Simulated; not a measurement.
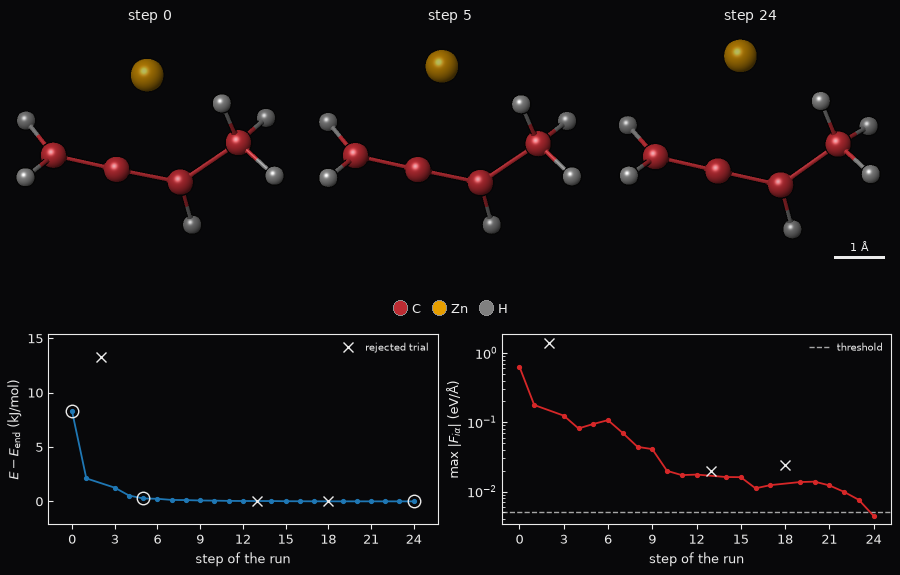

Frames of a relaxation of C4H6Zn, marked on the history of the run. A ball-and-stick model, seen from a free direction.

The start comes from PBE-D4/def2-SVP.

Computed with an electronic-structure code, RKS PBE0-D4/def2-TZVP. Settings: force threshold 0.005 eV/Å; at most 150 steps.

Question: What happens along the run?

Answer: Over 21 accepted moves (24 points after the start) the energy falls by 8.28 kJ/mol. The largest force component goes from 0.63 to 0.0045 eV/Å. The line search rejected the trial steps at points 2, 13, 18 of the run, counted from 0. The Zn atom moves most after the best rigid fit: 0.43 Å. By element the largest moves are Zn 0.43 Å, H 0.17 Å, C 0.07 Å. Some distances before and after: C–C 1.322 → 1.302 Å, C–H 1.106 → 1.086 Å, C–C 1.506 → 1.497 Å. The run took about 100 s of wall time on a shared GPU. From step 0 to 5: the Zn atom moves most (0.32 Å), energy −8.01 kJ/mol. From step 5 to 24: the Zn atom moves most (0.22 Å), energy −0.27 kJ/mol.

Limits of the set-up: the start holds two separate molecules, 3.2 Å apart at their closest, whose relative position is a soft coordinate.

Hardware: one NVIDIA H100 GPU, with 2 threads of AMD EPYC 7R13. The host and GPU were shared with other jobs. The program was a development build.
